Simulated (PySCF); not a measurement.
Input

```
{"job": {"kind": "nmr", "xc": "PBE", "basis": "pcSseg-1", "pop": false}, "charge": 0, "multiplicity": 1}
C      2.398527     0.156271     0.234463
C      1.077434     0.069948     0.184694
C      0.418486    -1.257333    -0.097337
C     -1.049061    -1.194991    -0.559453
N     -1.442309     0.159486    -0.887200
C     -1.264301     1.016308     0.267154
C      0.228812     1.293981     0.415094
H      3.033205    -0.696651     0.064038
H      2.896658     1.085493     0.453081
H      0.473790    -1.860575     0.814034
H      1.016614    -1.772323    -0.850744
H     -1.183656    -1.811512    -1.451547
H     -1.693680    -1.614613     0.237044
H     -2.406397     0.168449    -1.203388
H     -1.800576     1.954854     0.109859
H     -1.657198     0.548909     1.189455
H      0.517691     2.045038    -0.323920
H      0.435959     1.709262     1.404676
```

Command:

```sh
OMP_NUM_THREADS=1 python ens_run.py task.json out
```

Geometry: GFN2-xTB.

Theory: PySCF, PBE/pcSseg-1, SCF density, gas phase, non-relativistic.

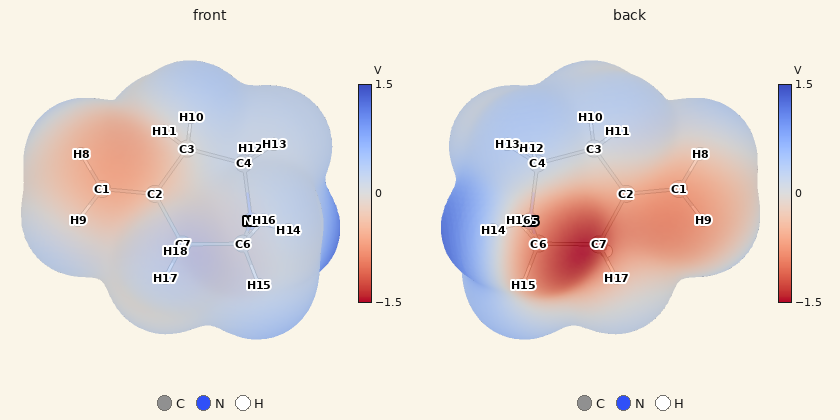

C$_{6}$H$_{11}$N (SMILES C=C1CCNCC1). The molecular electrostatic potential painted on the density surface at 0.001 e/bohr³, seen from the front and from behind; red is negative and blue positive.

Q: Describe the electrostatic potential map.

A: The most negative region (about −1.4 V) lies over N5, the most positive (about +1.1 V) over H14. N5 is a likely acceptor of a hydrogen bond.

Q: What dipole moment does the calculation give?

A: Its dipole moment is 1.39 D.

The PBE/pcSseg-1 NMR shielding run behind this (18 atoms in its input) took 43 s of wall time on one thread of Arm Neoverse V1, with a peak memory of 0.68 GiB. The host was shared, so the time is rough.
